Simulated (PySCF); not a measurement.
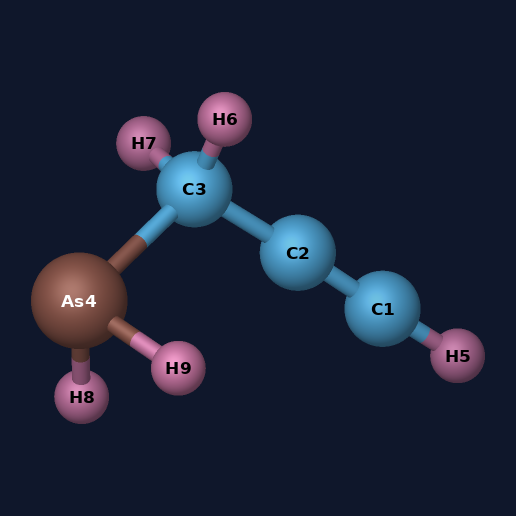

The computed structure is the end point of a GFN2-xTB optimisation. No frequency run is at hand to confirm it as a minimum. Properties computed with delta-SCF UKS SCAN, pcX-2 on the ionised atom, pcseg-1 elsewhere, spin-free X2C (PySCF 2.14.0).

Give the core-electron binding energies (to vacuum) of C1 1s, C2 1s, C3 1s.

| atom | level | binding energy (eV) |
| --- | --- | --- |
| C1 | 1s | 289.9 |
| C2 | 1s | 290.6 |
| C3 | 1s | 291.4 |

The geometry is semi-empirical. Around As such bond lengths and angles can be off by a tenth of an ångström or more and by several degrees, and values that hang on the shape move with them.

Cost: the PySCF run behind this (9 atoms in its input) took 32 s of wall time on one thread of Arm Neoverse N1, with a peak memory of 0.44 GiB. The host was shared, so the time is rough.
